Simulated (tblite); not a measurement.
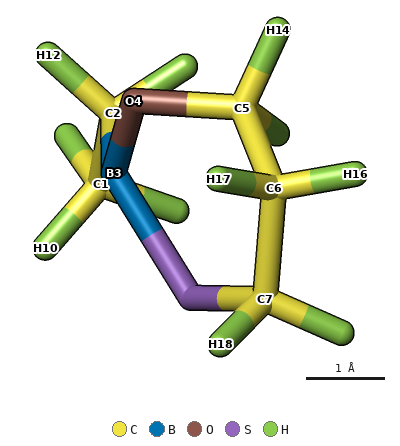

Figure 1. The starting structure (stick view, seen at an oblique angle; atoms are numbered from 1 in the order of the input).

## Geometry relaxation of C5H11BOS

System: C5H11BOS.
Method: GFN2-xTB geometry optimisation, gas phase (tblite 0.8.0).

It belongs to a series of runs on one base structure; here: CH2 inserted into a C-S bond.

## The input
```
{"job": {"kind": "relax", "xc": "GFN2-xTB", "basis": "xTB"}, "charge": 0, "multiplicity": 1}
C      2.863400     0.543400    -0.623800
C      1.928800    -0.569700    -0.241600
B      0.691200    -0.079500     0.638200
O     -0.247100    -1.189400     0.900500
C     -1.174300    -1.066600    -0.140500
C     -2.362800    -0.219100     0.225400
C     -2.027200     1.281900     0.224500
S     -0.205900     1.516300     0.139700
H      2.580100     0.997800    -1.590500
H      3.003800     1.270600     0.190100
H      3.848100     0.064900    -0.807500
H      2.465000    -1.359600     0.364200
H      1.532100    -1.104700    -1.123200
H     -1.453400    -2.060800    -0.565400
H     -0.678500    -0.532500    -1.001200
H     -3.205000    -0.412100    -0.467400
H     -2.628500    -0.532800     1.268700
H     -2.373600     1.686500     1.190400
H     -2.566100     1.774600    -0.573000
```

The first line tells a small driver script what to run in tblite; the rest is the geometry in Å.

Hardware: 1 CPU thread, shared host.

Launched with:
```bash
OMP_NUM_THREADS=1 python <driver script> task.json out
```

## Output
```
step      E/eV     max force
  0    -676.26279    3.151
  1    -676.61528    1.935
  2    -676.78375    1.189
  3    -676.88031    1.073
  4    -677.00595    0.660
  5    -677.04466    0.653
  6    -677.14287    0.680
  7    -677.20338    0.673
  8    -677.28088    0.579
  9    -677.33143    0.542
 10    -677.37676    0.566
 11    -677.42301    0.559
 12    -677.48753    0.697
 13    -677.56795    0.671
 14    -677.63461    0.556
 15    -677.69622    0.538
 16    -677.75106    0.905
 17    -677.79398    0.752
 18    -677.82829    0.349
 19    -677.85476    0.376
 20    -677.87865    0.475
 21    -677.90336    0.520
 22    -677.92456    0.326
 23    -677.94309    0.347
 24    -677.95953    0.383
 25    -677.97719    0.381
 26    -677.99344    0.283
 27    -678.00622    0.308
 28    -678.01997    0.389
 29    -678.03590    0.421
 30    -678.06403    0.320
 31    -678.07779    0.287
 32    -678.09942    0.304
 33    -678.11659    0.366
 34    -678.13875    0.337
 35    -678.15626    0.279
 36    -678.17106    0.332
 37    -678.18632    0.363
 38    -678.20236    0.290
 39    -678.21967    0.219
 40    -678.22986    0.261
 41    -678.24191    0.352
 42    -678.25173    0.285
 43    -678.25945    0.150
 44    -678.26340    0.131
 45    -678.26627    0.140
 46    -678.26905    0.118
 47    -678.27315    0.128
 48    -678.27501    0.107
 49    -678.27646    0.068
 50    -678.27744    0.087
 51    -678.27853    0.082
 52    -678.27953    0.083
 53    -678.28035    0.069
 54    -678.28096    0.059
 55    -678.28150    0.062
 56    -678.28206    0.059
 57    -678.28260    0.069
 58    -678.28311    0.058
 59    -678.28365    0.064
 60    -678.28428    0.065
 61    -678.28501    0.069
 62    -678.28575    0.073
 63    -678.28635    0.048
 64    -678.28676    0.048
 65    -678.28712    0.048
 66    -678.28758    0.051
 67    -678.28825    0.062
 68    -678.28916    0.076
 69    -678.29016    0.077
 70    -678.29112    0.065
 71    -678.29208    0.076
 72    -678.29312    0.080
 73    -678.29396    0.068
 74    -678.29436    0.044
 75    -678.29445    0.055
 76    -678.29464    0.027
 77    -678.29477    0.024
 78    -678.29503    0.018
 79    -678.29511    0.020
 80    -678.29518    0.019
 81    -678.29524    0.017
 82    -678.29531    0.015
 83    -678.29535    0.014
 84    -678.29538    0.014
 85    -678.29542    0.013
 86    -678.29545    0.012
 87    -678.29548    0.011
 88    -678.29550    0.010
 89    -678.29552    0.010
 90    -678.29555    0.011
 91    -678.29559    0.015
 92    -678.29564    0.019
 93    -678.29569    0.020
 94    -678.29575    0.016
 95    -678.29581    0.015
 96    -678.29586    0.014
 97    -678.29590    0.011
 98    -678.29593    0.012
 99    -678.29595    0.012
100    -678.29597    0.010
101    -678.29598    0.006
```

## Trajectory as extended XYZ (Å, eV, eV/Å), 6 of the 102 frames kept, from step=0 to step=101
```
19
Properties=species:S:1:pos:R:3:forces:R:3 step=0 energy=-676.26279
C     2.8634    0.5434   -0.6238    1.6520  -0.2250  -0.7970
C     1.9288   -0.5697   -0.2416    0.0340  -0.4950   1.7370
B     0.6912   -0.0795    0.6382   -2.6220  -1.2910  -1.1780
O    -0.2471   -1.1894    0.9005    1.1240   1.4670  -0.2490
C    -1.1743   -1.0666   -0.1405    0.0040  -0.3100  -1.8360
C    -2.3628   -0.2191    0.2254   -0.9340  -0.3890   0.8580
C    -2.0272    1.2819    0.2245   -0.1250  -0.9930   1.3050
S    -0.2059    1.5163    0.1397    0.8980   0.3990   0.2800
H     2.5801    0.9978   -1.5905   -0.0520   0.1450   0.8160
H     3.0038    1.2706    0.1901   -0.2500  -0.1650  -0.6220
H     3.8481    0.0649   -0.8075   -0.2190   0.5190   0.0070
H     2.4650   -1.3596    0.3642   -0.3080   0.6680  -0.6360
H     1.5321   -1.1047   -1.1232    0.1350   0.2900   0.3800
H    -1.4534   -2.0608   -0.5654    0.0790   0.3340   0.8050
H    -0.6785   -0.5325   -1.0012   -0.4100  -0.7170   0.1760
H    -3.2050   -0.4121   -0.4674    0.3690  -0.0030   0.4490
H    -2.6285   -0.5328    1.2687   -0.1590   0.2190  -0.8200
H    -2.3736    1.6865    1.1904    0.2390   0.2070  -0.4130
H    -2.5661    1.7746   -0.5730    0.5470   0.3400  -0.2630
19
Properties=species:S:1:pos:R:3:forces:R:3 step=20 energy=-677.87865
C     3.0641    0.6716   -0.5753   -0.0300   0.0020  -0.0820
C     2.1397   -0.4624   -0.1226   -0.1380  -0.1320  -0.1040
B     0.5840   -0.1801    0.1502   -0.0620  -0.0640   0.0140
O    -0.2154   -1.2593    0.0638   -0.0400   0.0080  -0.1430
C    -1.5716   -1.2832   -0.3327    0.1480  -0.0740  -0.1370
C    -2.4629   -0.2014    0.2783    0.0150   0.0790   0.0260
C    -1.9216    1.2207    0.3341    0.4350   0.1900   0.0220
S    -0.0752    1.4753    0.4293   -0.2960  -0.0540  -0.0530
H     2.6345    1.2085   -1.4179   -0.0750   0.0090   0.0100
H     3.2789    1.4005    0.2032   -0.1240  -0.1360   0.0870
H     4.0023    0.2302   -0.9099    0.0510   0.1160   0.0630
H     2.6113   -0.9838    0.7143   -0.0750   0.0160  -0.0170
H     2.0976   -1.1833   -0.9507    0.2060  -0.0660   0.1590
H    -1.9921   -2.2665   -0.0525    0.2730   0.2290  -0.0860
H    -1.5486   -1.2231   -1.4355   -0.2050   0.0920   0.1800
H    -3.3675   -0.1359   -0.3237   -0.2020  -0.2520   0.0480
H    -2.7369   -0.5130    1.2828    0.0300  -0.0720   0.1580
H    -2.3094    1.7177    1.2267    0.0280   0.0590  -0.1960
H    -2.2210    1.7768   -0.5543    0.0620   0.0520   0.0510
19
Properties=species:S:1:pos:R:3:forces:R:3 step=40 energy=-678.22986
C     2.9409    0.6860   -0.4941    0.0750   0.0460   0.0480
C     2.1186   -0.5469   -0.1158    0.0760   0.0290   0.0820
B     0.5598   -0.2585   -0.0860   -0.0900   0.0870  -0.0090
O    -0.2621   -1.2100   -0.5142    0.1030  -0.0780   0.0710
C    -1.6658   -1.2276   -0.4932   -0.1020   0.1140   0.0990
C    -2.3052   -0.2009    0.4504   -0.1760  -0.0120   0.0440
C    -1.7994    1.2219    0.2334   -0.1740  -0.1810  -0.0720
S     0.0085    1.3707    0.5030   -0.1300   0.0130   0.0290
H     2.4977    1.1905   -1.3496    0.1040  -0.0310  -0.0310
H     2.9624    1.3880    0.3339   -0.0790   0.0880   0.0280
H     3.9665    0.4182   -0.7261    0.0730  -0.0410  -0.0710
H     2.4344   -0.8882    0.8712    0.0750  -0.0060   0.0930
H     2.3436   -1.3680   -0.7899   -0.0130  -0.0890  -0.1930
H    -1.9475   -2.2446   -0.1933   -0.0790   0.0430   0.0390
H    -2.0181   -1.0746   -1.5205    0.0030   0.1080  -0.0230
H    -3.3795   -0.2108    0.2520   -0.0560  -0.0180   0.0550
H    -2.1619   -0.4934    1.4966    0.1680   0.0100  -0.1460
H    -2.2739    1.9135    0.9360    0.0920  -0.1170  -0.0940
H    -2.0289    1.5440   -0.7860    0.1320   0.0350   0.0510
19
Properties=species:S:1:pos:R:3:forces:R:3 step=61 energy=-678.28501
C     2.9660    0.6818   -0.4846   -0.0090  -0.0100  -0.0020
C     2.1192   -0.5406   -0.1230   -0.0090  -0.0570  -0.0040
B     0.5509   -0.2506   -0.0631   -0.0190  -0.0190   0.0030
O    -0.2708   -1.2296   -0.4432   -0.0430   0.0390  -0.0060
C    -1.6823   -1.1964   -0.4913    0.0400  -0.0300  -0.0480
C    -2.3102   -0.2152    0.4951    0.0070  -0.0280  -0.0500
C    -1.8401    1.1997    0.2109    0.0370  -0.0070   0.0150
S    -0.0329    1.3787    0.4975   -0.0350   0.0240  -0.0160
H     2.6125    1.1252   -1.4125    0.0350  -0.0040  -0.0200
H     2.8872    1.4343    0.2961    0.0240   0.0150  -0.0040
H     4.0110    0.4042   -0.6087   -0.0160   0.0310   0.0360
H     2.4631   -0.9264    0.8410   -0.0170   0.0180   0.0000
H     2.3059   -1.3374   -0.8463    0.0000   0.0010  -0.0080
H    -2.0201   -2.2198   -0.2888   -0.0050   0.0410   0.0080
H    -1.9749   -0.9300   -1.5178    0.0030  -0.0300   0.0590
H    -3.3957   -0.2671    0.3915   -0.0160  -0.0100   0.0240
H    -2.0408   -0.4982    1.5151    0.0090   0.0100  -0.0020
H    -2.3216    1.9234    0.8662    0.0120  -0.0090   0.0240
H    -2.0363    1.4731   -0.8264    0.0010   0.0270  -0.0070
19
Properties=species:S:1:pos:R:3:forces:R:3 step=81 energy=-678.29524
C     2.9901    0.6737   -0.4713    0.0060   0.0050  -0.0030
C     2.1053   -0.5338   -0.1537    0.0070   0.0020   0.0080
B     0.5393   -0.2307   -0.1333   -0.0020   0.0030  -0.0020
O    -0.2829   -1.2147   -0.4971    0.0040   0.0030   0.0090
C    -1.6933   -1.1952   -0.5019    0.0010   0.0040   0.0040
C    -2.2929   -0.2230    0.5099   -0.0020   0.0010   0.0040
C    -1.8546    1.2018    0.2223   -0.0070  -0.0010  -0.0050
S    -0.0400    1.4041    0.4180    0.0020   0.0000  -0.0080
H     2.7910    1.0396   -1.4762    0.0010  -0.0030   0.0150
H     2.7887    1.4815    0.2289    0.0090  -0.0010  -0.0080
H     4.0431    0.4074   -0.4037   -0.0080   0.0090  -0.0050
H     2.3931   -0.9166    0.8299    0.0040  -0.0090   0.0020
H     2.3175   -1.3357   -0.8636   -0.0020  -0.0050   0.0060
H    -2.0166   -2.2184   -0.2812   -0.0030  -0.0050  -0.0160
H    -2.0239   -0.9348   -1.5159   -0.0150  -0.0030   0.0030
H    -3.3817   -0.2906    0.4587    0.0030   0.0010   0.0020
H    -1.9738   -0.5061    1.5162    0.0020   0.0010  -0.0090
H    -2.3093    1.9047    0.9187    0.0070  -0.0010   0.0060
H    -2.1088    1.4957   -0.7969   -0.0090  -0.0010  -0.0010
19
Properties=species:S:1:pos:R:3:forces:R:3 step=101 energy=-678.29598
C     2.9922    0.6707   -0.4674    0.0000   0.0010   0.0000
C     2.1055   -0.5348   -0.1473    0.0000   0.0020   0.0010
B     0.5388   -0.2311   -0.1443    0.0010  -0.0010  -0.0020
O    -0.2829   -1.2222   -0.4916    0.0000   0.0000  -0.0010
C    -1.6933   -1.1929   -0.5065    0.0000   0.0040   0.0050
C    -2.2868   -0.2250    0.5130   -0.0010   0.0000   0.0040
C    -1.8615    1.2025    0.2198   -0.0050  -0.0020   0.0000
S    -0.0425    1.4160    0.3642    0.0010  -0.0030   0.0010
H     2.7921    1.0348   -1.4724    0.0020  -0.0010   0.0010
H     2.7927    1.4812    0.2301    0.0020  -0.0010   0.0000
H     4.0448    0.4043   -0.4002   -0.0010   0.0020  -0.0020
H     2.3854   -0.9116    0.8411   -0.0010  -0.0010   0.0000
H     2.3235   -1.3425   -0.8491   -0.0020   0.0000   0.0030
H    -2.0254   -2.2163   -0.2999    0.0000   0.0010  -0.0020
H    -2.0195   -0.9188   -1.5183   -0.0010  -0.0010  -0.0010
H    -3.3758   -0.2984    0.4773    0.0040   0.0010  -0.0020
H    -1.9516   -0.5073    1.5142    0.0010  -0.0010  -0.0050
H    -2.2969    1.8996    0.9343   -0.0020   0.0010   0.0000
H    -2.1488    1.5010   -0.7893    0.0000  -0.0010   0.0000
```

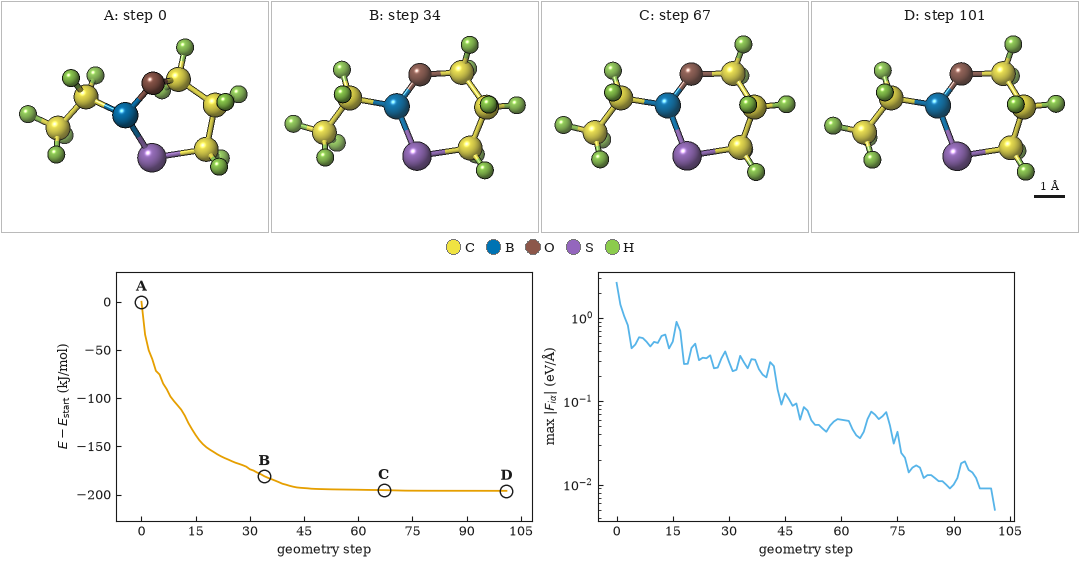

Figure 2. Frames of the relaxation (ball-and-stick view, seen at a tilt) above the curves, on which the letters mark them (steps are counted from 0).

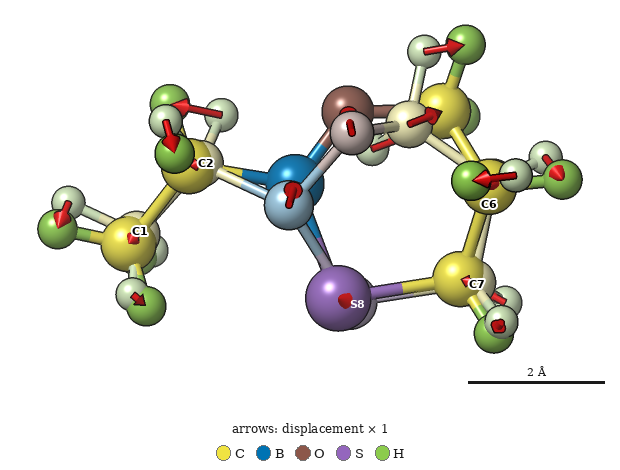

Figure 3. Start (faint) and end (solid) with the displacements as red arrows, at true length (ball-and-stick view, seen at a tilt). The two geometries are laid on each other by the best rigid fit. After 101 geometry steps the energy has fallen by 196.2 kJ/mol. Largest force component: 2.6 eV/Å at the start, 0.005 eV/Å at the end. H15 moves most after the best rigid fit: 1.49 Å. By element the largest moves are H 1.49 Å, O 1.42 Å, B 0.82 Å, C 0.67 Å, S 0.34 Å. Distances before and after: B3–O4 1.477 → 1.333 Å, B3–S8 1.897 → 1.819 Å, C2–H12 1.131 → 1.094 Å, C5–H15 1.128 → 1.098 Å. Among the angles that change: B3–O4–C5 102.9° → 127.1°, O4–B3–S8 112.2° → 123.3°, B3–S8–C7 110.4° → 100.9°. (Atoms are counted from 1 in the order of the input.)

## Summary

```tsv
quantity	value
outcome	converged
total energy	−678.2960 eV
wall time	0.6 s
peak memory	0.18 GiB
```

Hardware: one thread of Arm Neoverse V2. The machine was shared with other jobs.
